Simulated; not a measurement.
**CH7BN2O (SMILES COB(N)N): density, localisation and related maps**

```yaml
atoms:
  - { symbol: C, position_ang: [0.8190, 1.6036, -0.2003] }
  - { symbol: B, position_ang: [-0.4664, -0.4192, 0.1255] }
  - { symbol: N, position_ang: [0.6528, -1.2424, -0.1809] }
  - { symbol: N, position_ang: [-1.7362, -0.9555, 0.4605] }
  - { symbol: O, position_ang: [-0.3724, 0.9600, 0.1124] }
  - { symbol: H, position_ang: [0.6615, 2.6919, -0.1478] }
  - { symbol: H, position_ang: [1.6342, 1.3510, 0.5054] }
  - { symbol: H, position_ang: [1.1715, 1.3675, -1.2233] }
  - { symbol: H, position_ang: [1.5610, -0.8770, -0.4216] }
  - { symbol: H, position_ang: [0.6124, -2.2501, -0.1793] }
  - { symbol: H, position_ang: [-1.9488, -1.9391, 0.5093] }
  - { symbol: H, position_ang: [-2.5116, -0.3461, 0.6739] }
```

Geometry: PBE0-D4/def2-SVP.

The calculation used isolated molecule in a Gaussian basis; Kohn-Sham density functional theory, functional PBE0.

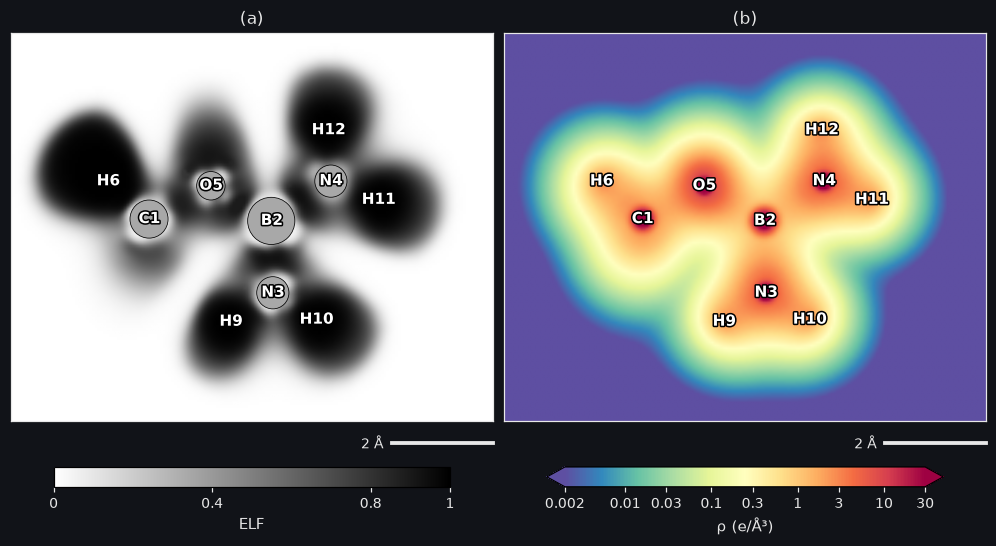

Figure 1. (a) ELF; (b) electron density on the plane of atoms N4, B2 and O5. Grey discs cover the atomic cores in the ELF map.

Question: Describe what can be read from this map.

Answer:
- Atoms in the plane: C, B, N, O and H.
- B–O (1.38 Å): the density is about 2 e/Å³ at the midpoint; the ELF peaks at about 0.90 between the atoms: a polar covalent bond.
- C–O (1.39 Å): ρ is about 2.1 e/Å³ halfway, with its minimum of 1.8 e/Å³ about 0.5 Å from C; the ELF peaks at about 0.90 between the atoms (a shared but strongly polarised pair).
- B–N (1.42 Å): the density is about 1.9 e/Å³ at the midpoint; the ELF peaks at about 0.95 between the atoms; a short, strongly polar bond.
- N–H (1.01 Å): the density is about 2.9 e/Å³ at the midpoint; the ELF climbs to about 1 towards the hydrogen, as it does in any bond to H (a covalent bond by its length).
- C–H (1.10 Å): the density is about 2 e/Å³ at the midpoint; the ELF climbs to about 1 towards the hydrogen; an ordinary covalent bond to hydrogen.
- The ELF also peaks beside O5, away from the bonds: lone-pair regions.

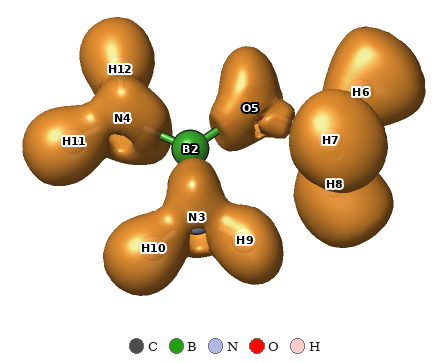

Figure 2. Isosurface of the electron localisation function at 0.75 (orange), seen at a tilt. Core shells and regions of very low density are left out.

Question: What do the ELF domains correspond to?

Answer: The surface consists of three regions around hydrogen nuclei, one region on O in which the atom's valence shell and bonds are merged and two joined regions spread over several atoms (H, N), in which their bonds and any lone pairs are merged.

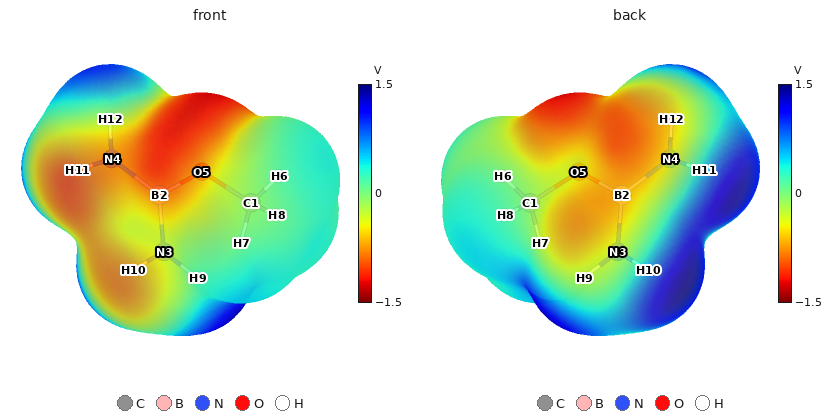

Figure 3. The molecular electrostatic potential painted on the density surface at 0.001 e/bohr³, seen from the front and from behind; the colour scale runs from red (negative) to blue (positive).

Question: Which sites attract a positive test charge, and which a negative one?

Answer: A positive charge is drawn to the negative regions and a negative charge to the positive ones. The most negative region (about −1.2 V) lies over O5, the most positive (about +1.3 V) over H9, H10 and H11. O5 is a likely acceptor of a hydrogen bond.

Question: What dipole moment does the calculation give?

Answer: Its dipole moment is 1.45 D.

Timing: a run of the calculation behind this (12 atoms in its input) took 8.7 s (wall time) on 2 threads of Arm Neoverse V2. Command: `dft run input.yaml --threads 2 --pin off --max-ram 5220MiB --events-out events.jsonl --progress --plain --runs-dir runs`. The host was shared, and the program was a development build.
